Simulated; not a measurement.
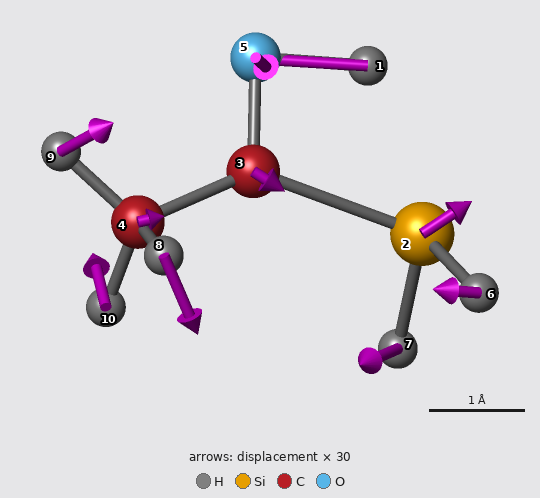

A saddle-point search of C$_{2}$H$_{6}$OSi (coarse preliminary run). The starting structure is drawn; purple arrows show the displacements, 30 times their true length. The two geometries are superimposed by the best rigid fit.

The picture is a ball-and-stick view, seen at a tilt.

The reaction that was planned forms H1–O5 and breaks H1–Si2 (atoms numbered from 1 in input order).

Computed with an electronic-structure code, RKS PBE0-D4/def2-SVP.

Q: What happened in the run?

A: The largest move after the best rigid fit is that of H1, 0.041 Å. By element the largest moves are H 0.041 Å, Si 0.021 Å, O 0.019 Å, C 0.013 Å. Among the contacts that change: H1–O5 1.264 → 1.214 Å, C3–O5 1.253 → 1.258 Å. The search converged after 6 steps with a largest force component of 0.0099 eV/Å and a curvature of −8.30 eV/Å² along the mode that it followed. The run took about 80 core-seconds on a shared host.
